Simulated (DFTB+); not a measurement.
**Run report: COS, geometry relaxation**

The run: geometry relaxation of COS. Method and program: DFTB2, R-SCC (DFTB+ 25.1).

The geometry comes from this level: GFN2-xTB.

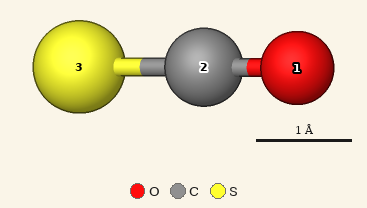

Fig. 1: The input geometry (ball-and-stick view, seen at a tilt; atoms are numbered from 1 in the order of the input). Bond lengths as drawn: C–O 1.15 Å and C–S 1.54 Å.

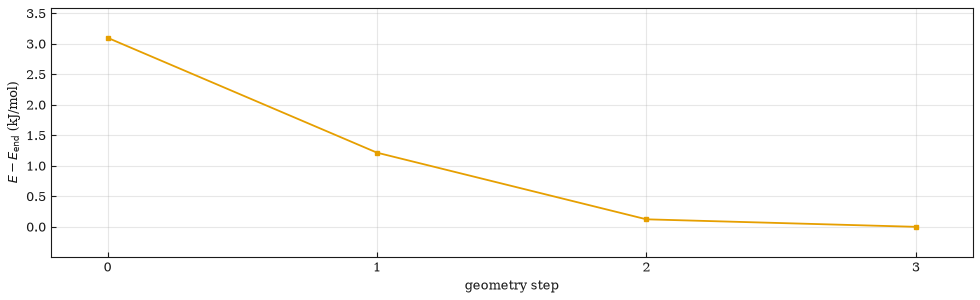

Fig. 2: Progress of the relaxation, step by step (steps are counted from 0).

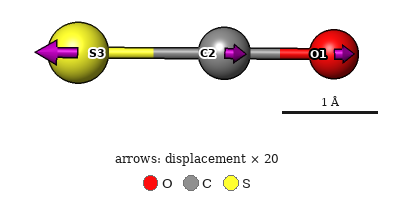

Fig. 3: The starting structure with the displacements as pink arrows, magnified 20 times (ball-and-stick view, seen at a tilt). The two geometries are laid on each other by the best rigid fit. Over 3 geometry steps the energy falls by 3.10 kJ/mol. The atom that moves furthest after the best rigid fit is S3 (0.023 Å). Largest moves by element: S 0.023 Å, C 0.012 Å, O 0.011 Å. Among the contacts that change: C2–S3 1.538 → 1.574 Å. (Atoms are counted from 1 in the order of the input.)

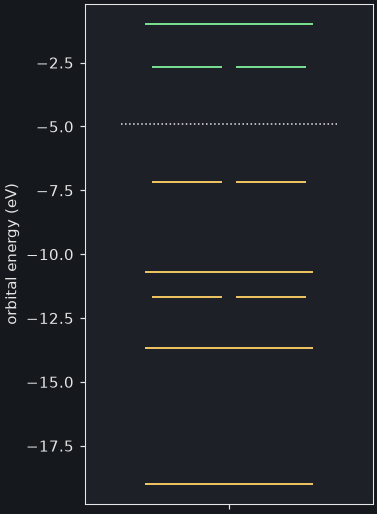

Fig. 4: Orbital energies near the frontier; the dotted line parts filled from empty levels, and levels within 0.02 eV of each other stand side by side. Highest filled −7.16 eV, lowest empty −2.68 eV, 4.48 eV apart.

The input and output of the run follow.

The input (dftb_in.hsd)
```
Geometry = xyzFormat {
  <<< "geo.xyz"
}

Driver = GeometryOptimisation {
  Optimiser = LBFGS {}
  MaxSteps = 100
  Convergence {
    GradElem = 0.001
  }
  AppendGeometries = Yes
}

Hamiltonian = DFTB {
  SCC = Yes
  SlaterKosterFiles = Type2FileNames {
    Prefix = "slakos/"
    Separator = ""
    Suffix = ".spl"
    LowerCaseTypeName = Yes
  }
  MaxAngularMomentum {
    O = "p"
    C = "p"
    S = "d"
  }
  Charge = 0
}

Analysis {
  PrintForces = Yes
}

Options {
  WriteResultsTag = Yes
}

ParserOptions {
  ParserVersion = 14
}
```

File geo.xyz
```
3

O      0.917690     0.682680     0.579560
C      0.092740     0.066300     0.058350
S     -1.010430    -0.748980    -0.637910
```

Launch command:
```bash
dftb+ > dftb.out
```

The program's output
```
|  DFTB+ development version (commit: a23bfb2)

Reading input file 'dftb_in.hsd'
Parser version: 14

--------------------------------------------------------------------------------
Reading SK-files:
./slakos/oo.spl
./slakos/oc.spl
./slakos/os.spl
./slakos/cc.spl
./slakos/cs.spl
./slakos/ss.spl
Done.

Processed input in HSD format written to 'dftb_pin.hsd'

Starting initialization...
--------------------------------------------------------------------------------
OpenMP threads:              1
Chosen random seed:          1987680599
Current stacksize:           unlimited
Mode:                        Geometry optimisation relaxation
Self consistent charges:     Yes
SCC-tolerance:                 0.100000E-04
Max. scc iterations:                    100
Shell resolved Hubbard:      No
Spin polarisation:           No
Nr. of up electrons:             8.000000
Nr. of down electrons:           8.000000
Periodic boundaries:         No
Electronic solver:           Relatively robust
Mixer:                       Broyden mixer
Mixing parameter:                  0.200000
Nr. of chrg. vec. in memory:            100
Max. SCC-cycles:                        100
Max. nr. of geometry steps:             100
Electronic temperature:              0.100000E-07 H      0.272114E-06 eV
Initial charges:             Set automatically (system chrg:   0.000E+00)
Included shells:             O:  s, p
                             C:  s, p
                             S:  s, p, d
Extra options:
                             Mulliken analysis
                             Force calculation
Force type                   original

--------------------------------------------------------------------------------

***  Geometry step: 0

 iSCC Total electronic   Diff electronic      SCC error
    1   -0.77728579E+01    0.00000000E+00    0.75697574E+00
    2   -0.77815353E+01   -0.77728579E+01    0.48094033E+00
    3   -0.77872576E+01   -0.86773936E-02    0.21607785E-01
    4   -0.77873099E+01   -0.57223086E-02    0.15730122E-01
    5   -0.77873340E+01   -0.52314482E-04    0.96678719E-04
    6   -0.77873340E+01   -0.24056794E-04    0.52661901E-06

Total Energy:                       -7.4856608734 H         -203.6952 eV
Extrapolated to 0K:                 -7.4856608734 H         -203.6952 eV
Total Mermin free energy:           -7.4856608734 H         -203.6952 eV
Force related energy:               -7.4856608734 H         -203.6952 eV

total energy  -7.4856609E+00 H       energy change -7.4856609E+00 H
gradient norm  5.0227484E-02 H/a0    max. gradient  2.6469318E-02 H/a0
step length    0.0000000E+00 a0      max. step      0.0000000E+00 a0

--------------------------------------------------------------------------------

***  Geometry step: 1

 iSCC Total electronic   Diff electronic      SCC error
    1   -0.77877286E+01    0.00000000E+00    0.75458172E-01
    2   -0.77887108E+01   -0.39459351E-03    0.23116540E-01
    3   -0.77888150E+01   -0.98227211E-03    0.15310289E-02
    4   -0.77888151E+01   -0.10418601E-03    0.47515100E-03
    5   -0.77888151E+01   -0.43455609E-07    0.11620229E-05

Total Energy:                       -7.4863782649 H         -203.7147 eV
Extrapolated to 0K:                 -7.4863782649 H         -203.7147 eV
Total Mermin free energy:           -7.4863782649 H         -203.7147 eV
Force related energy:               -7.4863782649 H         -203.7147 eV

total energy  -7.4863783E+00 H       energy change -7.1739143E-04 H
gradient norm  4.6736246E-02 H/a0    max. gradient  2.3788165E-02 H/a0
step length    5.0227484E-02 a0      max. step      2.6469318E-02 a0

--------------------------------------------------------------------------------

***  Geometry step: 2

 iSCC Total electronic   Diff electronic      SCC error
    1   -0.77665384E+01    0.00000000E+00    0.50641215E-01
    2   -0.77669226E+01    0.22276718E-01    0.14547155E-01
    3   -0.77669546E+01   -0.38425514E-03    0.10454621E-02
    4   -0.77669546E+01   -0.32001939E-04    0.29918753E-03
    5   -0.77669546E+01   -0.25221447E-07    0.31733755E-06

Total Energy:                       -7.4867943623 H         -203.7260 eV
Extrapolated to 0K:                 -7.4867943623 H         -203.7260 eV
Total Mermin free energy:           -7.4867943623 H         -203.7260 eV
Force related energy:               -7.4867943623 H         -203.7260 eV

total energy  -7.4867944E+00 H       energy change -4.1609741E-04 H
gradient norm  1.0956933E-02 H/a0    max. gradient  6.2875426E-03 H/a0
step length    3.0574150E-02 a0      max. step      1.7921180E-02 a0

--------------------------------------------------------------------------------

***  Geometry step: 3

 iSCC Total electronic   Diff electronic      SCC error
    1   -0.77725868E+01    0.00000000E+00    0.71117937E-02
    2   -0.77725933E+01   -0.56321163E-02    0.23092390E-02
    3   -0.77725938E+01   -0.64945072E-05    0.46095658E-03
    4   -0.77725939E+01   -0.59812306E-06    0.48523223E-05

Total Energy:                       -7.4868412875 H         -203.7273 eV
Extrapolated to 0K:                 -7.4868412875 H         -203.7273 eV
Total Mermin free energy:           -7.4868412875 H         -203.7273 eV
Force related energy:               -7.4868412875 H         -203.7273 eV

total energy  -7.4868413E+00 H       energy change -4.6925271E-05 H
gradient norm  7.0528013E-04 H/a0    max. gradient  4.0068800E-04 H/a0
step length    9.5376083E-03 a0      max. step      4.8945481E-03 a0

Geometry converged

--------------------------------------------------------------------------------
--------------------------------------------------------------------------------
SCC                                    +       0.01 ( 79.9%)       0.04 ( 97.4%)
--------------------------------------------------------------------------------
Missing                                +       0.00 ( 20.1%)       0.00 (  2.6%)
Total                                  =       0.01 (100.0%)       0.04 (100.0%)
--------------------------------------------------------------------------------
```

File detailed.out
```
Fermi distribution function

Geometry optimization step: 3

********************************************************************************
 iSCC Total electronic   Diff electronic      SCC error
    4   -0.77725939E+01   -0.59812306E-06    0.48523223E-05
********************************************************************************

 Total charge:    -0.00000000

 Atomic gross charges (e)
 Atom           Charge
    1      -0.17366149
    2       0.40858789
    3      -0.23492640

Nr. of electrons (up):     16.00000000
Atom populations (up)
 Atom       Population
    1       6.17366149
    2       3.59141211
    3       6.23492640

l-shell populations (up)
 Atom Sh.   l       Population
    1   1   0       1.73099718
    1   2   1       4.44266431
    2   1   0       1.16189563
    2   2   1       2.42951648
    3   1   0       1.81208247
    3   2   1       4.38925438
    3   3   2       0.03358956

Orbital populations (up)
 Atom Sh.   l   m       Population  Label
    1   1   0   0       1.73099718  s
    1   2   1  -1       1.48350480  p_y
    1   2   1   0       1.48905115  p_z
    1   2   1   1       1.47010837  p_x
    2   1   0   0       1.16189563  s
    2   2   1  -1       0.80937307  p_y
    2   2   1   0       0.80817546  p_z
    2   2   1   1       0.81196795  p_x
    3   1   0   0       1.81208247  s
    3   2   1  -1       1.49736584  p_y
    3   2   1   0       1.54481907  p_z
    3   2   1   1       1.34706947  p_x
    3   3   2  -2       0.00344093  d_xy
    3   3   2  -1       0.00425731  d_yz
    3   3   2   0       0.00830951  d_z2
    3   3   2   1       0.00493716  d_xz
    3   3   2   2       0.01264465  d_x2-y2

Fermi level:                        -0.1807725094 H           -4.9191 eV
Band energy:                        -7.9058710332 H         -215.1297 eV
TS:                                  0.0000000000 H            0.0000 eV
Band free energy (E-TS):            -7.9058710332 H         -215.1297 eV
Extrapolated E(0K):                 -7.9058710332 H         -215.1297 eV
Input / Output electrons (q):     16.0000000000     16.0000000000

Energy H0:                          -7.7820294838 H         -211.7598 eV
Energy SCC:                          0.0094356293 H            0.2568 eV
Total Electronic energy:            -7.7725938545 H         -211.5030 eV
Repulsive energy:                    0.2857525670 H            7.7757 eV
Total energy:                       -7.4868412875 H         -203.7273 eV
Extrapolated to 0:                  -7.4868412875 H         -203.7273 eV
Total Mermin free energy:           -7.4868412875 H         -203.7273 eV
Force related energy:               -7.4868412875 H         -203.7273 eV

Non-constrained calculation

SCC converged

Full geometry written in geo_end.{xyz|gen}

Total Forces
    1     -0.000287149475     -0.000400688003     -0.000196590037
    2      0.000073817005      0.000379134241      0.000073037578
    3      0.000213332471      0.000021553762      0.000123552459

Maximal derivative component:        0.400688E-03 au

Dipole moment:    0.23026041    0.16856993    0.14519725 au
Dipole moment:    0.58526364    0.42846205    0.36905464 Debye

Geometry converged
```

Trajectory as extended XYZ (Å, eV, eV/Å), 4 frames, from step=0 to step=3
```
3
Properties=species:S:1:pos:R:3 step=0 energy=-203.69521
O     0.9177    0.6827    0.5796
C     0.0927    0.0663    0.0583
S    -1.0104   -0.7490   -0.6379
3
Properties=species:S:1:pos:R:3 step=1 energy=-203.71473
O     0.9190    0.6835    0.5804
C     0.1055    0.0759    0.0664
S    -1.0244   -0.7594   -0.6468
3
Properties=species:S:1:pos:R:3 step=2 energy=-203.72605
O     0.9284    0.6905    0.5863
C     0.1011    0.0729    0.0637
S    -1.0296   -0.7633   -0.6500
3
Properties=species:S:1:pos:R:3 step=3 energy=-203.72733
O     0.9259    0.6884    0.5847
C     0.1012    0.0731    0.0637
S    -1.0271   -0.7615   -0.6484
```

Summary

- outcome: converged
- total energy: −7.486841 hartree
- basis functions: 17
- largest force: 0.027 eV/Å
- HOMO: −7.16 eV
- LUMO: −2.68 eV
- dipole moment: 0.81 D
- hardware: 1 thread of Intel Xeon (Emerald Rapids), 144 GiB of memory available, shared host
- peak memory: 0.073 GiB

Notes

Settings chosen away from the usual ones: optimiser.

The DFTB+ run behind this (3 atoms in its input) took 0.1 s on one thread of Intel Xeon Platinum 8559C (Emerald Rapids). The machine was shared, so the time is rough.
